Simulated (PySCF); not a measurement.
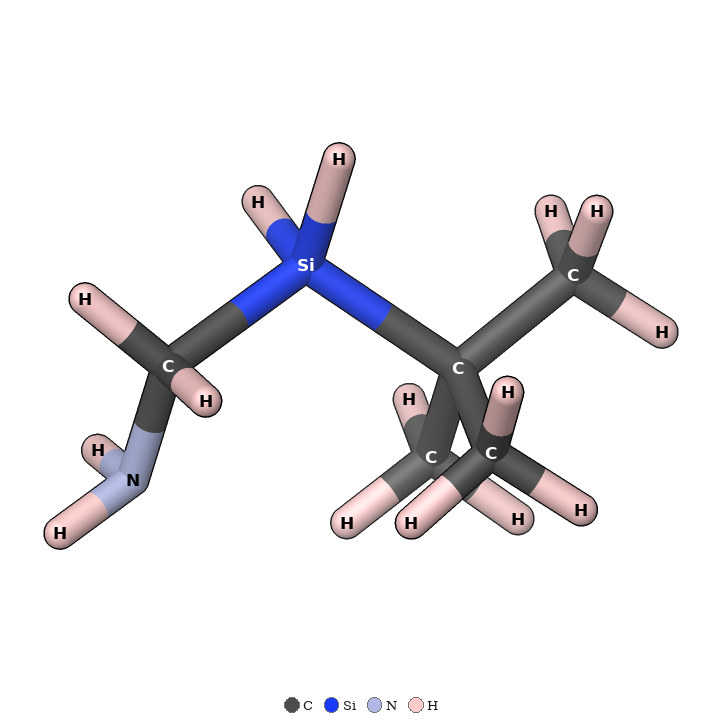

Rendered structure (stick style).

The geometry was computed by an optimisation with PBE0-D3(BJ)/def2-SVP. No frequency run is at hand to confirm it as a minimum.

**Give the formula.**

C5H15NSi, 22 atoms: 5 carbon, 15 hydrogen, 1 nitrogen and 1 silicon.

**Write the SMILES.**

CC(C)(C)[SiH2]CN

Run time: the PBE0-D3(BJ)/def2-SVP geometry optimisation behind this (22 atoms in its input) took 2.6 min of wall time on one thread of Arm Neoverse N1, with a peak memory of 0.74 GiB. The host was shared, so the time is rough.
